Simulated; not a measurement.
# CBF2Ga (SMILES F[B-]1=[C+][Ga]1[F]): what the fields show

Input file:

```
crystal:
  periodic: [false, false, false]
  atoms:
    - {symbol: C, position_ang: [-0.380181, -0.759803, 0.470179]}
    - {symbol: B, position_ang: [0.761368, -0.011111, 0.763885]}
    - {symbol: F, position_ang: [-2.196890, 1.105727, -1.856239]}
    - {symbol: F, position_ang: [1.874252, 0.490597, 1.188980]}
    - {symbol: Ga, position_ang: [-1.212618, 0.275280, -0.705445]}
basis:
  gaussian:
    orbitals: def2-TZVPD
total_charge: 0
hamiltonian:
  xc: pbe0
output:
  forces: true
  orbitals: {seedname: orbitals}
```

Launched as:

```sh
dft run input.yaml --threads 1 --pin off --max-ram 2610MiB --events-out events.jsonl --progress --plain --runs-dir runs
```

Geometry: PBE0-D3(BJ)/def2-SVP.

Computed with isolated molecule in a Gaussian basis; Kohn-Sham density functional theory, functional PBE0.

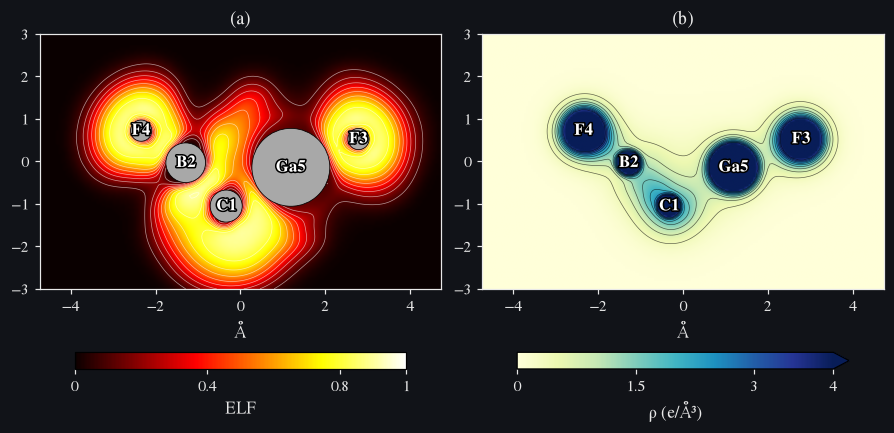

Figure 1. (a) ELF; (b) total electron density on the molecular plane. Grey discs cover the atomic cores in the ELF map.

> What does the map show?

The plane passes through C, B, F and Ga nuclei. B–F (1.29 Å): ρ at the midpoint is about 2.4 e/Å³; the ELF peaks at about 0.85 between the atoms: a polar covalent bond. C–B (1.40 Å): the density is about 1.7 e/Å³ at the midpoint; the ELF peaks at about 0.90 between the atoms: localised, covalent bonding. Ga–F (1.73 Å): ρ is about 0.97 e/Å³ halfway; the ELF peaks at about 0.80 in the valence shell of F, 0.5 Å from its nucleus, and is about 0.20 at the midpoint. C–Ga (1.77 Å): the density is about 0.98 e/Å³ at the midpoint; the ELF peaks at about 0.70 in the valence shell of C, 0.7 Å from its nucleus, and is about 0.35 at the midpoint. Ga–B (2.48 Å): ρ is about 0.55 e/Å³ halfway; the ELF peaks at about 0.80 in the valence shell of B, 0.7 Å from its nucleus, and is about 0.55 at the midpoint. The ELF also peaks beside C1, F3 and F4, away from the bonds: lone-pair regions.

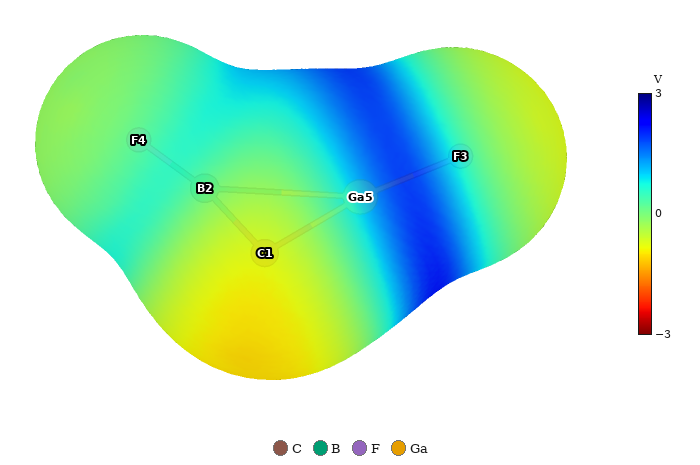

Figure 2. The electrostatic potential painted on the density surface at 0.001 e/bohr³, seen across its widest extent; red is negative and blue positive.

> Which sites attract a positive test charge, and which a negative one?

A positive charge is drawn to the negative regions and a negative charge to the positive ones. The most negative region (about −1.1 V, or −25 kcal/mol for a unit charge) lies over C1, the most positive (about +2.1 V, or +48 kcal/mol for a unit charge) over Ga5.

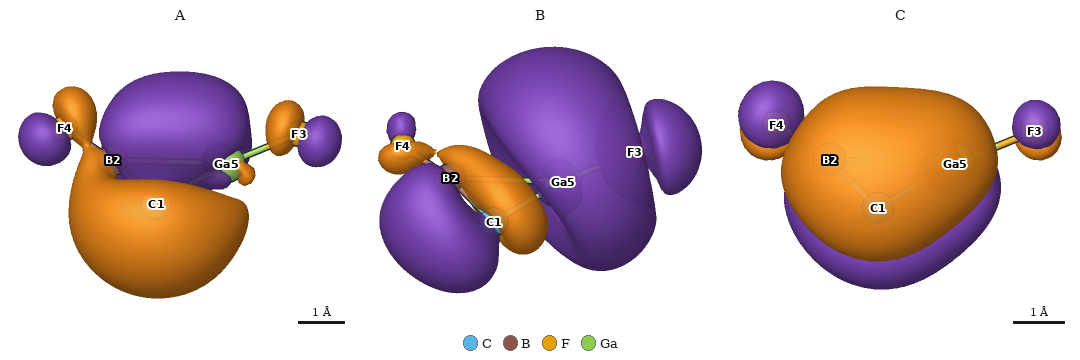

Figure 3. Three frontier orbitals at ±0.05 Å⁻³ᐟ² (orange and purple are the two phases), in no order.

> Which picture is the HOMO−1, the HOMO and the LUMO?

A is the HOMO−1 (−7.96 eV). By Hirshfeld shares it lies mainly on C1 (about 55 %), B2 (about 20 %) and Ga5 (about 20 %); it is symmetric in the molecular plane (an in-plane orbital: σ, lone-pair or in-plane π type). C is the HOMO (−7.19 eV). Its weight (Hirshfeld) is mainly on C1 (about 50 %), B2 (about 25 %) and Ga5 (about 20 %); it changes sign across the molecular plane (π type); π-bonding across C1–B2, C1–Ga5 and B2–Ga5. B is the LUMO (−2.17 eV). Its weight (Hirshfeld) is mainly on Ga5 (about 55 %), C1 (about 20 %), F3 (about 10 %) and B2 (about 10 %); it is symmetric in the molecular plane (an in-plane orbital: σ, lone-pair or in-plane π type).

> What is the HOMO–LUMO gap?

5.02 eV between the orbital energies.

Time and hardware: the run behind this (5 atoms in its input) took 13 s (wall time) on one thread of Arm Neoverse V1. The host was shared, and the program was a development build.
